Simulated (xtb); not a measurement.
Property calculation of WN₂H₄O₂

System: WN₂H₄O₂.
Method: GFN2-xTB (xtb 6.7.1).

The geometry comes from this level: GFN2-xTB.

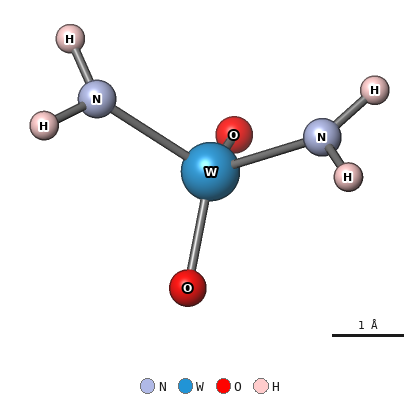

*The structure (ball-and-stick view, seen at a tilt). Sticks mark near contacts.*

Bond lengths as drawn: H–N 1.03 Å, N–W 2.00 Å and O–W 1.69 Å.

### Input file (mol.json)
```
{"schema_name": "qcschema_molecule", "schema_version": 2, "symbols": ["N", "W", "N", "O", "O", "H", "H", "H", "H"], "geometry": [-2.10485255, 2.34369503, -0.61344289, 0.63613851, -0.21758307, -1.10220166, 1.20388782, -2.0361988, 2.16651431, -0.42541515, -2.36283796, -3.21731542, 3.32015431, 1.37296162, -1.78703841, -1.83288316, 4.24320994, -0.33202488, -3.95723768, 2.12751036, -1.14281187, 0.51916446, -3.79555272, 2.61048657, 2.64104344, -1.67518552, 3.41785316], "molecular_charge": 0, "molecular_multiplicity": 1}
```

### File input.inp
```
$scc
   temp=50
   guess=sad
$end
```

Run as:
```bash
xtb --gfn 2 -I input.inp --ceh --parallel 1 -- mol.json | tee out.txt
```

### Output
```
* xtb version 6.7.1
   ID    Z sym.   atoms
    1    7 N      1, 3
    2   74 W      2
    3    8 O      4, 5
    4    1 H      6-9

           -------------------------------------------------
          |                Calculation Setup                |
           -------------------------------------------------

          program call               : xtb --gfn 2 -I input.inp --ceh --parallel 1 -- mol.json
          coordinate file            : mol.json
          omp threads                :                     1

------------------------------------
 Calculation of CEH charges
 CEH charges written to ceh.charges
------------------------------------

           -------------------------------------------------
          |                 G F N 2 - x T B                 |
           -------------------------------------------------

      * Hamiltonian:
        H0-scaling (s, p, d)           1.850000    2.230000    2.230000
        zeta-weighting                 0.500000
      * Dispersion:
        s8                             2.700000
        a1                             0.520000
        a2                             5.000000
        s9                             5.000000
      * Repulsion:
        kExp                           1.500000    1.000000
        rExp                           1.000000
      * Coulomb:
        alpha                          2.000000
        third order                    shell-resolved
        anisotropic                    true
        a3                             3.000000
        a5                             4.000000
        cn-shift                       1.200000
        cn-exp                         4.000000
        max-rad                        5.000000

          ...................................................
          :                      SETUP                      :
          :.................................................:
          :  # basis functions                  30          :
          :  # atomic orbitals                  29          :
          :  # shells                           15          :
          :  # electrons                        32          :
          :  max. iterations                   250          :
          :  Hamiltonian                  GFN2-xTB          :
          :  restarted?                      false          :
          :  GBSA solvation                  false          :
          :  PC potential                    false          :
          :  electronic temp.           50.0000000     K    :
          :  accuracy                    1.0000000          :
          :  -> integral cutoff          0.2500000E+02      :
          :  -> integral neglect         0.1000000E-07      :
          :  -> SCF convergence          0.1000000E-05 Eh   :
          :  -> wf. convergence          0.1000000E-03 e    :
          :  Broyden damping             0.4000000          :
          :  net charge                          0          :
          :  unpaired electrons                  0          :
          ...................................................

 iter      E             dE          RMSdq      gap      omega  full diag
   1    -17.0855825 -0.170856E+02  0.140E+01    5.15       0.0  T
   2     -7.4649415  0.962064E+01  0.239E+01    1.33       1.0  T
   3    -17.4065231 -0.994158E+01  0.116E+01    5.71       1.0  T
   4    -17.7832043 -0.376681E+00  0.838E+00    5.29       1.0  T
   5    -18.4997021 -0.716498E+00  0.460E+00    4.43       1.0  T
   6    -18.4633963  0.363058E-01  0.386E+00    4.67       1.0  T
   7    -18.5315594 -0.681631E-01  0.274E+00    4.51       1.0  T
   8    -18.6080608 -0.765013E-01  0.812E-01    4.28       1.0  T
   9    -18.6081353 -0.744989E-04  0.735E-01    4.29       1.0  T
  10    -18.6068370  0.129830E-02  0.104E+00    4.35       1.0  T
  11    -18.6118662 -0.502928E-02  0.316E-01    4.30       1.0  T
  12    -18.6119611 -0.948483E-04  0.282E-01    4.28       1.0  T
  13    -18.6120625 -0.101435E-03  0.680E-02    4.28       1.0  T
  14    -18.6120664 -0.382786E-05  0.587E-02    4.28       1.0  T
  15    -18.6120666 -0.286473E-06  0.437E-02    4.29       1.0  T
  16    -18.6120706 -0.397049E-05  0.149E-02    4.29       2.2  T
  17    -18.6120710 -0.379175E-06  0.380E-03    4.29       8.8  T
  18    -18.6120710 -0.381773E-07  0.113E-03    4.29      29.5  T
  19    -18.6120710 -0.784499E-08  0.742E-05    4.29     449.3  T
  20    -18.6120710  0.192131E-10  0.517E-05    4.29     645.2  T

   *** convergence criteria satisfied after 20 iterations ***

         #    Occupation            Energy/Eh            Energy/eV
      -------------------------------------------------------------
         1        2.0000           -0.7086373             -19.2830
       ...           ...                  ...                  ...
        10        2.0000           -0.4383423             -11.9279
        11        2.0000           -0.4197734             -11.4226
        12        2.0000           -0.4167404             -11.3401
        13        2.0000           -0.4155566             -11.3079
        14        2.0000           -0.4101352             -11.1603
        15        2.0000           -0.3969328             -10.8011
        16        2.0000           -0.3944434             -10.7334 (HOMO)
        17                         -0.2369170              -6.4468 (LUMO)
        18                         -0.2060156              -5.6060
        19                         -0.1685130              -4.5855
        20                         -0.1540226              -4.1912
        21                         -0.1239642              -3.3732
       ...                                ...                  ...
        29                          0.6664934              18.1362
      -------------------------------------------------------------
                  HL-Gap            0.1575264 Eh            4.2865 eV
             Fermi-level           -0.3156802 Eh           -8.5901 eV

 SCC (total)                   0 d,  0 h,  0 min,  0.006 sec
 SCC setup                      ...        0 min,  0.000 sec (  1.375%)
 Dispersion                     ...        0 min,  0.000 sec (  0.546%)
 classical contributions        ...        0 min,  0.000 sec (  0.191%)
 integral evaluation            ...        0 min,  0.001 sec ( 13.453%)
 iterations                     ...        0 min,  0.003 sec ( 58.729%)
 molecular gradient             ...        0 min,  0.001 sec ( 24.349%)
 printout                       ...        0 min,  0.000 sec (  1.218%)

         :::::::::::::::::::::::::::::::::::::::::::::::::::::
         ::                     SUMMARY                     ::
         :::::::::::::::::::::::::::::::::::::::::::::::::::::
         :: total energy             -18.493929166700 Eh    ::
         :: gradient norm              0.000386013053 Eh/a0 ::
         :: HOMO-LUMO gap              4.286511223746 eV    ::
         ::.................................................::
         :: SCC energy               -18.612063741170 Eh    ::
         :: -> isotropic ES            0.013928475612 Eh    ::
         :: -> anisotropic ES          0.007158698581 Eh    ::
         :: -> anisotropic XC          0.002166821330 Eh    ::
         :: -> dispersion             -0.005429751002 Eh    ::
         :: repulsion energy           0.118134574470 Eh    ::
         :: add. restraining           0.000000000000 Eh    ::
         :: total charge              -0.000000000000 e     ::
         :::::::::::::::::::::::::::::::::::::::::::::::::::::

           -------------------------------------------------
          |                Property Printout                |
           -------------------------------------------------

    * Orbital Energies and Occupations

         #    Occupation            Energy/Eh            Energy/eV
      -------------------------------------------------------------
         1        2.0000           -0.7086373             -19.2830
       ...           ...                  ...                  ...
         4        2.0000           -0.6556787             -17.8419
         5        2.0000           -0.5382201             -14.6457
         6        2.0000           -0.5319458             -14.4750
         7        2.0000           -0.5091294             -13.8541
         8        2.0000           -0.4671988             -12.7131
         9        2.0000           -0.4439084             -12.0794
        10        2.0000           -0.4383423             -11.9279
        11        2.0000           -0.4197734             -11.4226
        12        2.0000           -0.4167404             -11.3401
        13        2.0000           -0.4155566             -11.3079
        14        2.0000           -0.4101352             -11.1603
        15        2.0000           -0.3969328             -10.8011
        16        2.0000           -0.3944434             -10.7334 (HOMO)
        17                         -0.2369170              -6.4468 (LUMO)
        18                         -0.2060156              -5.6060
        19                         -0.1685130              -4.5855
        20                         -0.1540226              -4.1912
        21                         -0.1239642              -3.3732
        22                         -0.0482087              -1.3118
        23                         -0.0069437              -0.1889
        24                          0.1421025               3.8668
        25                          0.1768077               4.8112
        26                          0.2586286               7.0376
        27                          0.4868896              13.2489
       ...                                ...                  ...
        29                          0.6664934              18.1362
      -------------------------------------------------------------
                  HL-Gap            0.1575264 Eh            4.2865 eV
             Fermi-level           -0.3156802 Eh           -8.5901 eV

     #   Z          covCN         q      C6AA      α(0)
     1   7 N        2.595    -0.410    30.666     8.224
     2  74 W        3.415     1.074   390.941    43.608
     3   7 N        2.595    -0.410    30.666     8.224
     4   8 O        0.830    -0.529    24.453     6.629
     5   8 O        0.830    -0.529    24.454     6.629
     6   1 H        0.860     0.201     1.101     1.644
     7   1 H        0.860     0.201     1.101     1.644
     8   1 H        0.860     0.201     1.101     1.644
     9   1 H        0.860     0.201     1.101     1.644

 Mol. C6AA /au·bohr⁶  :       1965.251140
 Mol. C8AA /au·bohr⁸  :     128085.564317
 Mol. α(0) /au        :         79.890424

Wiberg/Mayer (AO) data.
largest (>0.10) Wiberg bond orders for each atom

 ---------------------------------------------------------------------------
     #   Z sym  total        # sym  WBO       # sym  WBO       # sym  WBO
 ---------------------------------------------------------------------------
     1   7 N    3.184 --     2 W    1.212     7 H    0.884     6 H    0.884
     2  74 W    6.890 --     4 O    2.100     5 O    2.100     1 N    1.212
                             3 N    1.212
     3   7 N    3.184 --     2 W    1.212     8 H    0.884     9 H    0.883
     4   8 O    2.345 --     2 W    2.100     5 O    0.110
     5   8 O    2.345 --     2 W    2.100     4 O    0.110
     6   1 H    0.960 --     1 N    0.884
     7   1 H    0.960 --     1 N    0.884
     8   1 H    0.960 --     3 N    0.884
     9   1 H    0.960 --     3 N    0.883
 ---------------------------------------------------------------------------

Topologies differ in total number of bonds
Writing topology from bond orders to xtbtopo.mol

molecular dipole:
                 x           y           z       tot (Debye)
 q only:       -1.007       0.345       1.742
   full:       -1.138       0.390       1.968       5.862
molecular quadrupole (traceless):
                xx          xy          yy          xz          yz          zz
 q only:       -0.724      -6.908       3.417       4.772      -5.973      -2.692
  q+dip:       -0.673      -7.763       4.427       6.171      -7.071      -3.754
   full:       -0.587      -7.561       4.604       6.414      -7.068      -4.017

           -------------------------------------------------
          | TOTAL ENERGY              -18.493929166700 Eh   |
          | GRADIENT NORM               0.000386013053 Eh/α |
          | HOMO-LUMO GAP               4.286511223746 eV   |
           -------------------------------------------------

------------------------------------------------------------------------
------------------------------------------------------------------------
 total:
 *  cpu-time:     0 d,  0 h,  0 min,  0.015 sec
 * ratio c/w:     1.000 speedup
 SCF:
 *  cpu-time:     0 d,  0 h,  0 min,  0.006 sec
 * ratio c/w:     1.000 speedup
```

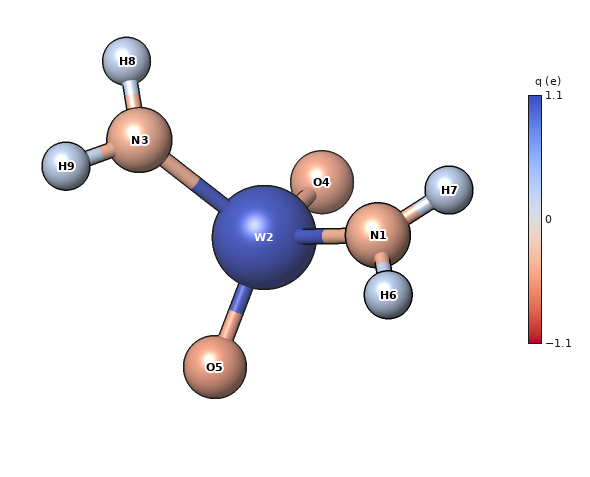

*Mulliken charges, as the colour of each atom (ball-and-stick view, seen at a tilt; atoms are numbered from 1 in the order of the input).*

By element: N −0.41, W +1.07, O −0.53 and H +0.20 e.

### Key numbers

| quantity | value |
| --- | --- |
| outcome | converged |
| electrons treated | 32 |
| total energy | −18.493929 hartree |
| dispersion energy | −0.005430 hartree |
| basis functions | 30 |
| HOMO | −10.73 eV |
| LUMO | −6.45 eV |
| dipole moment | 5.86 D |
| hardware | 1 thread of Intel Xeon (Sapphire Rapids), 16 GiB of memory available, shared host |
| peak memory | 0.07 GiB |

### Remarks

Settings chosen away from the usual ones: method = gfn2-xtb; task = ceh; x = {"etemp": 50, "guess": "sad"}; partner = base.
